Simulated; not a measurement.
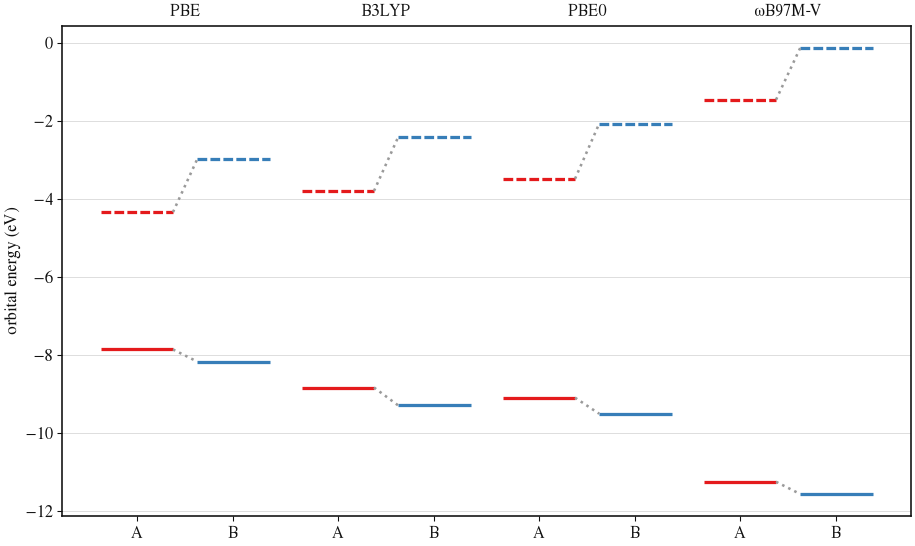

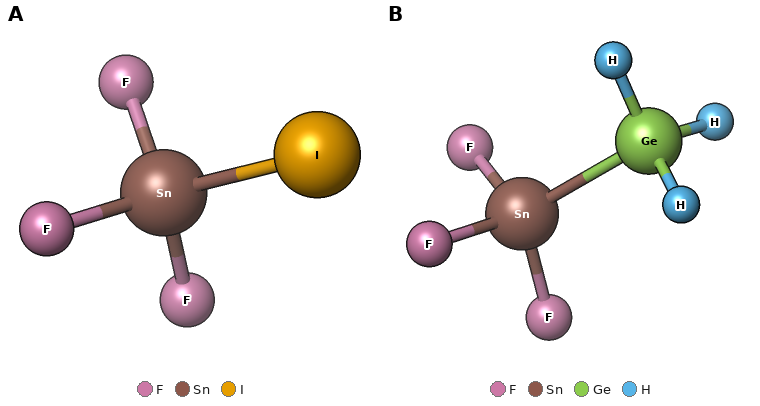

One change: A, SnIF₃ (SMILES [F][Sn]([F])([F])[I]), becomes B, SnGeH₃F₃ (SMILES [F][Sn]([F])([F])[GeH3]). I on Sn is replaced by GeH₃. HOMO (solid) and LUMO (dashed) computed in def2-TZVPP at PBE0-D4/def2-TZVP geometries, both minima by their frequencies, gas phase.

What does the change do to HOMO and LUMO?

PBE: the HOMO falls by 0.31 eV, the LUMO rises by 1.35 eV, and the separation goes from 3.52 to 5.18 eV. B3LYP: the HOMO falls by 0.46 eV, the LUMO rises by 1.38 eV, and the separation goes from 5.04 to 6.88 eV. PBE0: the HOMO falls by 0.41 eV, the LUMO rises by 1.41 eV, and the separation goes from 5.61 to 7.43 eV. ωB97M-V: the HOMO falls by 0.31 eV, the LUMO rises by 1.32 eV, and the separation goes from 9.79 to 11.43 eV.

Do the functionals agree on the effect?

They agree on the direction for both levels; the HOMO shift lies between −0.46 and −0.31 eV and the LUMO shift between 1.32 and 1.41 eV, while the separations themselves differ by up to 6.3 eV between functionals.

Caveats: core potentials past krypton; spin-orbit coupling is left out, and with Sn and I it can shift these values.
